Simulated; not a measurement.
# AlAs wire along [110], 42 atoms a period, H-terminated: bands under strain, part 2 of 2

What gap, if any, does the AlAs wire along [110], 42 atoms a period, H-terminated have, and how does it change under strain?

DFT PBE, plane waves, PAW; relaxation of a wire's period; PAW set soft_1 (the session's first sound run).

So far. Step 2 (Relaxing the period): The cell's length comes to 4.140 Å with spin left out.

**3. Bands of the perfect wire**

This step: DFT PBE, plane waves, PAW; bands of a perfect wire; PAW set soft_1.

At the relaxed period the bands are computed along the axis; those that cross an energy going forward count the channels that a perfect wire would open there.

Input file input.yaml:

```yaml
crystal:
  lattice:
    - [24.359, 0.0, 0.0]
    - [0.0, 25.571, 0.0]
    - [0.0, 0.0, 4.1401089262]
  atoms:
    - { symbol: As, position: [0.186820159, 0.417772844, 0.0] }
    - { symbol: H, position: [0.195150464, 0.284977629, 0.0] }
    - { symbol: Al, position: [0.239274404, 0.330674254, 0.0] }
    - { symbol: Al, position: [0.242020934, 0.5, 0.0] }
    - { symbol: As, position: [0.410762853, 0.261610399, 0.0] }
    - { symbol: As, position: [0.411527127, 0.4202056, 0.0] }
    - { symbol: H, position: [0.430943312, 0.126744301, 0.0] }
    - { symbol: Al, position: [0.469623106, 0.339779689, 0.0] }
    - { symbol: Al, position: [0.465198348, 0.179658167, 0.0] }
    - { symbol: Al, position: [0.470371018, 0.5, 0.0] }
    - { symbol: As, position: [0.641832056, 0.26768583, 0.0] }
    - { symbol: As, position: [0.645191934, 0.422423606, 0.0] }
    - { symbol: H, position: [0.676897667, 0.218365283, 0.0] }
    - { symbol: Al, position: [0.70552037, 0.344743973, 0.0] }
    - { symbol: Al, position: [0.708892625, 0.5, 0.0] }
    - { symbol: H, position: [0.865655141, 0.420301867, 0.184111783] }
    - { symbol: H, position: [0.865655141, 0.579698133, 0.184111783] }
    - { symbol: H, position: [0.145292416, 0.42227145, 0.271787818] }
    - { symbol: H, position: [0.145292416, 0.57772855, 0.271787818] }
    - { symbol: As, position: [0.295170714, 0.339838024, 0.5] }
    - { symbol: As, position: [0.295170714, 0.660161976, 0.5] }
    - { symbol: As, position: [0.2975748, 0.5, 0.5] }
    - { symbol: H, position: [0.3136342, 0.208209377, 0.5] }
    - { symbol: H, position: [0.3136342, 0.791790623, 0.5] }
    - { symbol: Al, position: [0.352798995, 0.258073508, 0.5] }
    - { symbol: Al, position: [0.354527726, 0.418154972, 0.5] }
    - { symbol: Al, position: [0.354527726, 0.581845028, 0.5] }
    - { symbol: Al, position: [0.352798995, 0.741926492, 0.5] }
    - { symbol: As, position: [0.527409556, 0.342789557, 0.5] }
    - { symbol: As, position: [0.52326568, 0.18663059, 0.5] }
    - { symbol: As, position: [0.527409556, 0.657210443, 0.5] }
    - { symbol: As, position: [0.527701523, 0.5, 0.5] }
    - { symbol: As, position: [0.52326568, 0.81336941, 0.5] }
    - { symbol: H, position: [0.561538818, 0.139526435, 0.5] }
    - { symbol: H, position: [0.561538818, 0.860473565, 0.5] }
    - { symbol: Al, position: [0.584528673, 0.263288057, 0.5] }
    - { symbol: Al, position: [0.588116233, 0.421407191, 0.5] }
    - { symbol: Al, position: [0.588116233, 0.578592809, 0.5] }
    - { symbol: Al, position: [0.584528673, 0.736711943, 0.5] }
    - { symbol: As, position: [0.761698417, 0.34874396, 0.5] }
    - { symbol: As, position: [0.761698417, 0.65125604, 0.5] }
    - { symbol: As, position: [0.764569139, 0.5, 0.5] }
    - { symbol: H, position: [0.792126245, 0.296614771, 0.5] }
    - { symbol: H, position: [0.792126245, 0.703385229, 0.5] }
    - { symbol: Al, position: [0.831054874, 0.424548928, 0.5] }
    - { symbol: Al, position: [0.831054874, 0.575451072, 0.5] }
    - { symbol: H, position: [0.145292416, 0.42227145, 0.728212182] }
    - { symbol: H, position: [0.145292416, 0.57772855, 0.728212182] }
    - { symbol: H, position: [0.865655141, 0.420301867, 0.815888217] }
    - { symbol: H, position: [0.865655141, 0.579698133, 0.815888217] }
    - { symbol: As, position: [0.186820159, 0.582227156, 0.0] }
    - { symbol: H, position: [0.195150464, 0.715022371, 0.0] }
    - { symbol: Al, position: [0.239274404, 0.669325746, 0.0] }
    - { symbol: As, position: [0.411527127, 0.5797944, 0.0] }
    - { symbol: As, position: [0.410762853, 0.738389601, 0.0] }
    - { symbol: H, position: [0.430943312, 0.873255699, 0.0] }
    - { symbol: Al, position: [0.469623106, 0.660220311, 0.0] }
    - { symbol: Al, position: [0.465198348, 0.820341833, 0.0] }
    - { symbol: As, position: [0.645191934, 0.577576394, 0.0] }
    - { symbol: As, position: [0.641832056, 0.73231417, 0.0] }
    - { symbol: H, position: [0.676897667, 0.781634717, 0.0] }
    - { symbol: Al, position: [0.70552037, 0.655256027, 0.0] }
kpoints:
  mp_grid: { grid: [1, 1, 20] }
  band_path: { path: ["Γ", Z], npoints: 90 }
scf:
  occupations: { method: fermi_dirac, width: 0.05 }
hamiltonian:
  xc: pbe
  pseudopotentials: { kind: paw, paw: { folder: soft_1 } }
output:
  dos: { e_range: [-5, 4] }
  write_potential: true
  write_density: true
  volumetric_format: npy
```

Run with:

```bash
> dft run input.yaml --threads 16 --pin off --max-ram 61440MiB --backend cuda --events-out ev --progress --plain --runs-dir out --max-vram 78GiB
```

Numbers of over 12 decimals in the logs are rounded to 6 here.

Output:

```text
[...]
Crystal: 62 atoms, lattice volume = 2578.808 Å³
Basis set: ecut = 420 eV, 50253 PW (Γ)
Bands: 261, of which v1, the nominal top of the filled ones, is band 199 counted from 1 (198 counted from 0)
Symmetry: 4 space group operations
[...]
k-points: 11 of 20
[...]
SCF iter   1: F=—  HF=-113606.150195 eV  |F-HF|=—  |Δ(HF+E_count)|=         —  Δρ=3.49e-2  dr2=3.75e1  ethr=3.10e-3  ⟨swp⟩=7.0  Hψ=12541  notcnv=0  defer=10
[...]
SCF iter   6: F=—  HF=-113595.074498 eV  |F-HF|=—  |Δ(HF+E_count)|=   1.02e-2  Δρ=4.62e-4  dr2=2.09e-2  ethr=2.87e-5  ⟨swp⟩=3.2  Hψ=3067  notcnv=0  defer=467
[...]
SCF iter  11: F=—  HF=-113595.075821 eV  |F-HF|=—  |Δ(HF+E_count)|=   3.53e-6  Δρ=3.09e-6  dr2=6.67e-7  ethr=8.58e-10  ⟨swp⟩=2.0  Hψ=3476  notcnv=0  defer=467
[...]
SCF iter  13: F=-113595.075821 eV  HF=-113595.075821 eV  |F-HF|=2.82e-9  |Δ(HF+E_count)|=   4.88e-8  Δρ=4.58e-7  dr2=1.27e-8  ethr=2.51e-11  ⟨swp⟩=15.7  Hψ=12643  notcnv=0
SCF 1 converged in 13 iterations: F = -113595.075821 eV  dr2 = 1.27e-8
[...]
NSCF: frozen V_eff on 91 k-points
[...]
SCF converged after 13 iterations
[...]
```

Elapsed: 24 s, on 1 × NVIDIA GB200 with 16 threads of Arm Neoverse V2, shared host; peak memory 3.9 GiB; 4.8 min of CPU time.

The column dr2 measures how far the density is from self-consistency, as an energy; F and HF (Harris–Foulkes) agree once it is small.

Numbers from this step:

```yaml
energy_at_zero_smearing: -113595.0733 eV
band_gap_on_the_path_through_both_edges: 0.2535 eV
```

Electronic bands along the path, in eV, zero at the Fermi level; v1 is the highest filled band, c1 the lowest empty one:

| point | v4 | v3 | v2 | v1 | c1 | c2 | c3 | c4 |
| --- | --- | --- | --- | --- | --- | --- | --- | --- |
| Γ | -1.84 | -1.79 | -0.16 | -0.15 | 0.11 | 0.38 | 0.48 | 0.64 |
| Z | -2.49 | -2.20 | -1.96 | -1.78 | 0.49 | 0.50 | 0.51 | 0.63 |

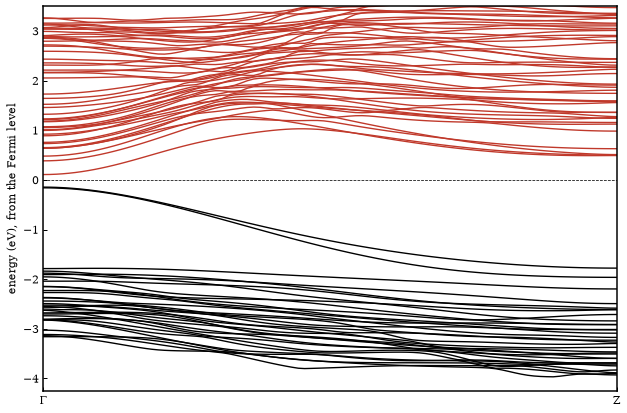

Electronic bands along the path; lines of filled and empty bands in two colours.

The gap is 0.254 eV, with spin left out.

On this path the gap is direct, 0.25 eV, with the valence top at Γ and the conduction bottom at Γ.

**4. At a strained period, period over the relaxed period 0.97, k-mesh 1×1×15**

This step: DFT PBE, plane waves, PAW; relaxation at a fixed period; PAW set soft_1.

The period is set to 0.97 times the relaxed one and the atoms relax within it: strain changes bond lengths and angles, which shifts the bands against each other. Against the first PBE run of this kind, the mesh along the wire has 15 points against 20.

The cell differs from the one that the last finished run ended in (c 4.140 → 4.016 Å).

input.yaml: that of step 3 with these lines changed.

```diff
@@ -4,3 +4,3 @@
     - [0.0, 25.571, 0.0]
-    - [0.0, 0.0, 4.1401089262]
+    - [0.0, 0.0, 4.0159056585]
   atoms:
@@ -69,3 +69,3 @@
 kpoints:
-  mp_grid: { grid: [1, 1, 20] }
+  mp_grid: { grid: [1, 1, 15] }
   band_path: { path: ["Γ", Z], npoints: 90 }
@@ -76,6 +76,6 @@
   pseudopotentials: { kind: paw, paw: { folder: soft_1 } }
+relax:
+  max_steps: 40
+  f_tol: 0.02
 output:
-  dos: { e_range: [-5, 4] }
-  write_potential: true
-  write_density: true
-  volumetric_format: npy
+  stress: true
```

Output:

```text
Warning: output.stress: scf.convergence.dr2_threshold = 1e-7 eV (the SCF's general default) is looser than the 6.2e-9 eV advised for a printed stress (1e-10 eV for each atom of the cell: 62). What an SCF threshold leaves in a stress goes as its square root, and in the free energy as the threshold itself, and one threshold admits the most on a small cell: [figures from the program's tests cut] Every solve of this run answers to scf.convergence.dr2_threshold,  [...]
[...]
Crystal: 62 atoms, lattice volume = 2501.443 Å³
Basis set: ecut = 420 eV, 49001 PW (Γ), exchange–correlation on 360×360×54 points (8 copies of the dense FFT grid, shifted against one another)
Bands: 261, of which v1, the nominal top of the filled ones, is band 199 counted from 1 (198 counted from 0)
Symmetry: 4 space group operations
[...]
k-points: 8 of 15
[...]
SCF iter   1: F=—  HF=-113605.962890 eV  |F-HF|=—  |Δ(HF+E_count)|=         —  Δρ=3.60e-2  dr2=3.82e1  ethr=3.10e-3  ⟨swp⟩=7.0  Hψ=9223  notcnv=0  defer=12
[...]
SCF iter   2: F=—  HF=-113596.521009 eV  |F-HF|=—  |Δ(HF+E_count)|=    9.44e0  Δρ=1.65e-2  dr2=7.73e0  ethr=3.10e-3  ⟨swp⟩=3.0  Hψ=3060  notcnv=0  defer=439
[...]
SCF iter  10: F=-113594.576820 eV  HF=-113594.576819 eV  |F-HF|=9.39e-7  |Δ(HF+E_count)|=   1.88e-5  Δρ=8.64e-6  dr2=3.86e-6  ethr=2.51e-9  ⟨swp⟩=4.0  Hψ=5895  notcnv=0
SCF 1 converged in 10 iterations: F = -113594.576820 eV  dr2 = 3.86e-6
[...]
relax step   1: F+E_penalty+E_count = -113594.57682020 eV  Δ(F+E_penalty+E_count) = +0.000e0 eV  max|allowed force component| = 4.717e-1 eV/Å  Δτ_max = 0.0000 Å  (10 SCF iters, dr2 threshold 1.00e-5 eV, accepted)
[...]
SCF 2 converged in 8 iterations: F = -113594.742759 eV  dr2 = 3.01e-6
relax step   2: F+E_penalty+E_count = -113594.74275863 eV  Δ(F+E_penalty+E_count) = -1.659e-1 eV  max|allowed force component| = 1.958e-1 eV/Å  Δτ_max = 0.1030 Å  (8 SCF iters, dr2 threshold 1.39e-5 eV, accepted)
[...]
SCF 3 converged in 7 iterations: F = -113594.750318 eV  dr2 = 6.71e-7
[...]
relax step   3: F+E_penalty+E_count = -113594.75031799 eV  Δ(F+E_penalty+E_count) = -7.559e-3 eV  max|allowed force component| = 3.866e-2 eV/Å  Δτ_max = 0.0395 Å  (7 SCF iters, dr2 threshold 2.40e-6 eV, accepted)
[...]
SCF 4 converged in 7 iterations: F = -113594.751201 eV  dr2 = 3.44e-8
relax step   4: F+E_penalty+E_count = -113594.75120148 eV  Δ(F+E_penalty+E_count) = -8.835e-4 eV  max|allowed force component| = 9.951e-3 eV/Å  Δτ_max = 0.0133 Å  (7 SCF iters, accepted)
[...]
SCF converged after 7 iterations
[...]
- { symbol: As, position: [0.410901, 0.420136, 0] }
    - { symbol: H, position: [0.429450, 0.126596, 0] }
    - { symbol: Al, position: [0.468754, 0.339708, 0] }
    - { symbol: Al, position: [0.464112, 0.179266, 0] }
    - { symbol: Al, position: [0.469530, 0.5, 0] }
    - { symbol: As, position: [0.644321, 0.267556, 0] }
    - { symbol: As, position: [0.647986, 0.422477, 0] }
    - { symbol: H, position: [0.678845, 0.217929, 0] }
    - { symbol: Al, position: [0.707817, 0.344555, 0] }
    - { symbol: Al, position: [0.711622, 0.5, 0] }
    - { symbol: H, position: [0.871186, 0.419753, 0.182161] }
    - { symbol: H, position: [0.871186, 0.580247, 0.182161] }
    - { symbol: H, position: [0.140915, 0.422057, 0.278517] }
    - { symbol: H, position: [0.140915, 0.577943, 0.278517] }
    - { symbol: As, position: [0.292848, 0.339674, 0.500000] }
    - { symbol: As, position: [0.292848, 0.660326, 0.500000] }
    - { symbol: As, position: [0.295307, 0.5, 0.500000] }
    - { symbol: H, position: [0.310657, 0.208250, 0.500000] }
    - { symbol: H, position: [0.310657, 0.791750, 0.500000] }
    - { symbol: Al, position: [0.350305, 0.257766, 0.500000] }
    - { symbol: Al, position: [0.351975, 0.418029, 0.500000] }
    - { symbol: Al, position: [0.351975, 0.581971, 0.500000] }
    - { symbol: Al, position: [0.350305, 0.742234, 0.500000] }
    - { symbol: As, position: [0.528476, 0.342747, 0.500000] }
    - { symbol: As, position: [0.524081, 0.186460, 0.500000] }
    - { symbol: As, position: [0.528476, 0.657253, 0.500000] }
    - { symbol: As, position: [0.528767, 0.5, 0.500000] }
    - { symbol: As, position: [0.524081, 0.813540, 0.500000] }
    - { symbol: H, position: [0.561818, 0.139003, 0.500000] }
    - { symbol: H, position: [0.561818, 0.860997, 0.500000] }
    - { symbol: Al, position: [0.585138, 0.263089, 0.500000] }
    - { symbol: Al, position: [0.588937, 0.421404, 0.500000] }
    - { symbol: Al, position: [0.588937, 0.578596, 0.500000] }
    - { symbol: Al, position: [0.585138, 0.736911, 0.500000] }
    - { symbol: As, position: [0.765941, 0.348592, 0.500000] }
    - { symbol: As, position: [0.765941, 0.651408, 0.500000] }
    - { symbol: As, position: [0.769368, 0.5, 0.500000] }
    - { symbol: H, position: [0.795793, 0.296195, 0.500000] }
    - { symbol: H, position: [0.795793, 0.703805, 0.500000] }
    - { symbol: Al, position: [0.835119, 0.424130, 0.500000] }
    - { symbol: Al, position: [0.835119, 0.575870, 0.500000] }
    - { symbol: H, position: [0.140915, 0.422057, 0.721483] }
    - { symbol: H, position: [0.140915, 0.577943, 0.721483] }
    - { symbol: H, position: [0.871186, 0.419753, 0.817839] }
    - { symbol: H, position: [0.871186, 0.580247, 0.817839] }
    - { symbol: As, position: [0.182754, 0.582312, 0] }
    - { symbol: H, position: [0.190565, 0.714990, 0] }
    - { symbol: Al, position: [0.234926, 0.669482, 0] }
    - { symbol: As, position: [0.410901, 0.579864, 0] }
    - { symbol: As, position: [0.410194, 0.738558, 0] }
    - { symbol: H, position: [0.429450, 0.873404, 0] }
    - { symbol: Al, position: [0.468754, 0.660292, 0] }
    - { symbol: Al, position: [0.464112, 0.820734, 0] }
    - { symbol: As, position: [0.647986, 0.577523, 0] }
    - { symbol: As, position: [0.644321, 0.732444, 0] }
    - { symbol: H, position: [0.678845, 0.782071, 0] }
    - { symbol: Al, position: [0.707817, 0.655445, 0] }
```

Elapsed: 35 s, on 1 × NVIDIA GB200 with 16 threads; peak memory 2.2 GiB; 6.6 min of CPU time.

Step by step:

| step | energy less that of the first step (eV) | largest force component (eV/Å) |
| --- | --- | --- |
| 1 | 0.0000 | 0.4717 |
| 2 | -0.1659 | 0.1958 |
| 3 | -0.1735 | 0.0387 |
| 4 | -0.1744 | 0.0100 |

Forces are held to the 4 operations that the run works with; a distortion that breaks them can't arise in this run.

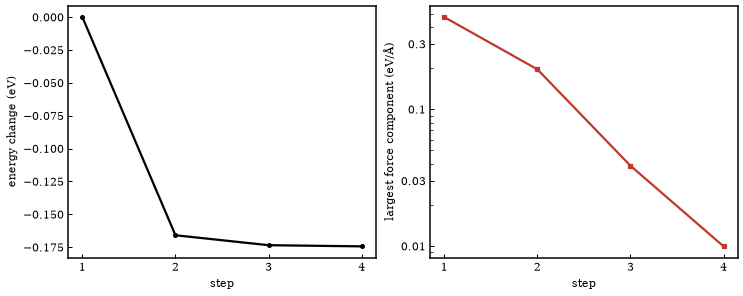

Energy and largest force along the relaxation.

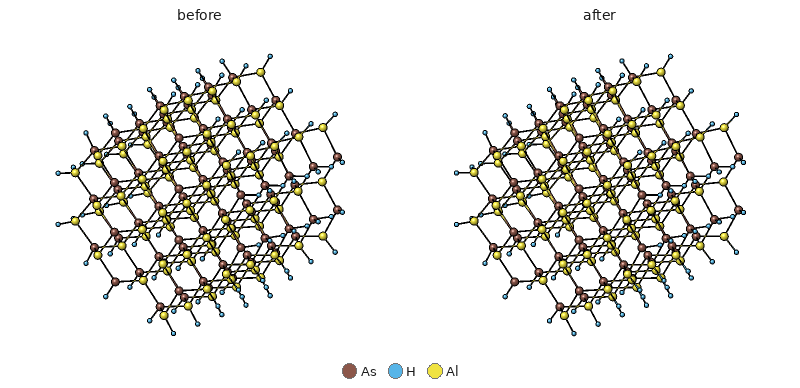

The structure before and after the relaxation, drawn at the same scale.

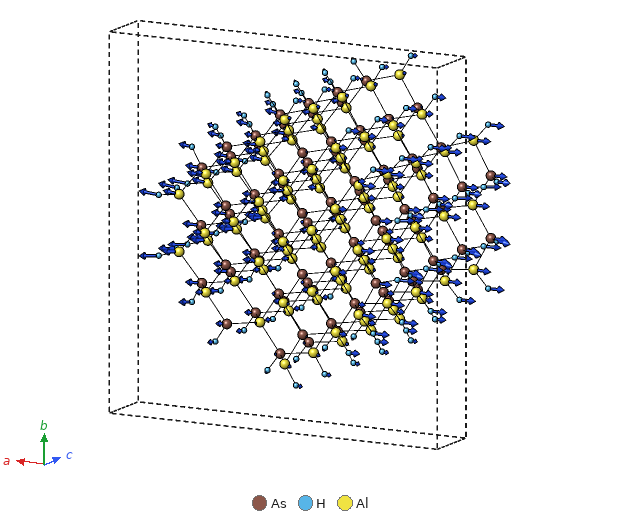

Displacements in the relaxation, exaggerated; the longest in the cell stands for 0.14 Å. 1×1×4 cells are drawn. Some periodic images of atoms are drawn too.

The atoms that moved most (Å):

| atom | dx | dy | dz | length |
| --- | --- | --- | --- | --- |
| H17 | 0.135 | 0.014 | -0.008 | 0.136 |
| H50 | 0.135 | 0.014 | 0.008 | 0.136 |
| H16 | 0.135 | -0.014 | -0.008 | 0.136 |
| H49 | 0.135 | -0.014 | 0.008 | 0.136 |
| As42 | 0.117 | 0.000 | 0.000 | 0.117 |
| H2 | -0.112 | 0.001 | 0.000 | 0.112 |
| H52 | -0.112 | -0.001 | 0.000 | 0.112 |
| H48 | -0.107 | 0.005 | -0.027 | 0.110 |

Numbers from this step:

```yaml
energy_at_zero_smearing: -113594.7446 eV
band_gap_on_the_path_through_both_edges: 0.1981 eV
```

Electronic bands along the path, in eV, zero at the Fermi level; v1 is the highest filled band, c1 the lowest empty one:

| point | v4 | v3 | v2 | v1 | c1 | c2 | c3 | c4 |
| --- | --- | --- | --- | --- | --- | --- | --- | --- |
| Γ | -1.91 | -1.88 | -0.10 | -0.09 | 0.10 | 0.40 | 0.52 | 0.56 |
| Z | -2.76 | -2.51 | -2.23 | -2.08 | 0.16 | 0.18 | 0.23 | 0.32 |

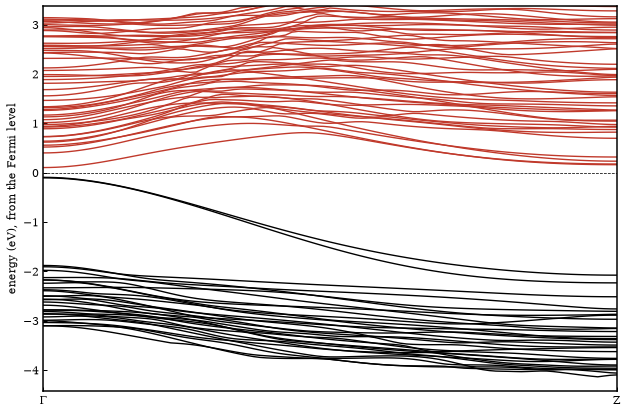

Electronic bands along the path; lines of filled and empty bands in two colours.

The gap is 0.198 eV, against 0.254 eV under PBE at the relaxed period.

**5. Strain along the wire, period over the relaxed period 1.06, k-mesh 1×1×14**

The period is set to 1.06 times the relaxed one and the atoms relax within it: strain changes bond lengths and angles, which shifts the bands against each other. Against the first PBE run of this kind, the mesh along the wire has 14 points against 20.

The cell differs from the one that the last finished run ended in (c 4.016 → 4.389 Å).

input.yaml: that of step 4 with these lines changed.

```diff
@@ -4,3 +4,3 @@
     - [0.0, 25.571, 0.0]
-    - [0.0, 0.0, 4.0159056585]
+    - [0.0, 0.0, 4.3885154618]
   atoms:
@@ -69,3 +69,3 @@
 kpoints:
-  mp_grid: { grid: [1, 1, 15] }
+  mp_grid: { grid: [1, 1, 14] }
   band_path: { path: ["Γ", Z], npoints: 90 }
```

Output:

```text
[...]
Crystal: 62 atoms, lattice volume = 2733.536 Å³
Basis set: ecut = 420 eV, 53559 PW (Γ), exchange–correlation on 360×360×60 points (8 copies of the dense FFT grid, shifted against one another)
Bands: 261, of which v1, the nominal top of the filled ones, is band 199 counted from 1 (198 counted from 0)
Symmetry: 4 space group operations
[...]
k-points: 8 of 14
[...]
- { symbol: H, position: [0.204762, 0.715840, 0] }
    - { symbol: Al, position: [0.247809, 0.669233, 0] }
    - { symbol: As, position: [0.412834, 0.579729, 0] }
    - { symbol: As, position: [0.412128, 0.738150, 0] }
    - { symbol: H, position: [0.434779, 0.873501, 0] }
    - { symbol: Al, position: [0.471229, 0.660009, 0] }
    - { symbol: Al, position: [0.467390, 0.819649, 0] }
    - { symbol: As, position: [0.639500, 0.577426, 0] }
    - { symbol: As, position: [0.636430, 0.732254, 0] }
    - { symbol: H, position: [0.672495, 0.781002, 0] }
    - { symbol: Al, position: [0.699957, 0.655083, 0] }
[key lines of the parts left out:]
SCF converged after 8 iterations
```

It took 27 s on 1 × NVIDIA GB200 with 16 threads; peak memory 2.3 GiB; 4.6 min of CPU time.

The steps of the relaxation:

| step | energy less that of the first step (eV) | largest force component (eV/Å) |
| --- | --- | --- |
| 1 | 0.0000 | 0.6878 |
| 2 | -0.4503 | 0.3201 |
| 3 | -0.5178 | 0.0522 |
| 4 | -0.5216 | 0.0128 |

The run keeps the 4 symmetry operations that it works with, so distortions that break them were not tested.

The atoms that moved most (Å):

| atom | dx | dy | dz | length |
| --- | --- | --- | --- | --- |
| H49 | -0.260 | 0.001 | -0.038 | 0.263 |
| H50 | -0.260 | -0.001 | -0.038 | 0.263 |
| H16 | -0.260 | 0.001 | 0.038 | 0.263 |
| H17 | -0.260 | -0.001 | 0.038 | 0.263 |
| H2 | 0.234 | -0.021 | 0.000 | 0.235 |
| H52 | 0.234 | 0.021 | 0.000 | 0.235 |
| H48 | 0.226 | 0.010 | 0.057 | 0.233 |
| H47 | 0.226 | -0.010 | 0.057 | 0.233 |

Numbers from this step:

```yaml
energy_at_zero_smearing: -113594.0216 eV
band_gap_on_the_path_through_both_edges: 0.2248 eV
```

The gap is 0.225 eV, against 0.254 eV under PBE at the relaxed period.

**6. What came out**

```
cell length, PBE           : 4.140 Å
gap, PBE                   : 0.254 eV
gap, period scaled by 0.97 : 0.198 eV
gap, period scaled by 1.06 : 0.225 eV
```

In words: Under PBE the cell's length is 4.14 Å, and a gap of 0.25 eV makes it a semiconductor. Strain matters: under PBE the gap goes from 0.25 eV to 0.198 eV at 0.97 times the period and 0.225 eV at 1.06 times the period. Where the gap is under about 0.35 eV, the smearing of 0.05 eV partly fills the band edges in the SCF. Plain hydrogen on a compound's surface is a simple closure: it may leave surface states, and facets that end in unlike atoms put a field across the wire, both of which shrink the gap.

[Logs are printed without paths, hosts, clocks, repeated set-up lines and the standing remarks that a program may print on its own settings, such as how far it seeks lower states.]

[Hosts, paths, dates, database ids (printed as entryN), source tags and the programs' standing remarks are cut or masked in the printed files.]
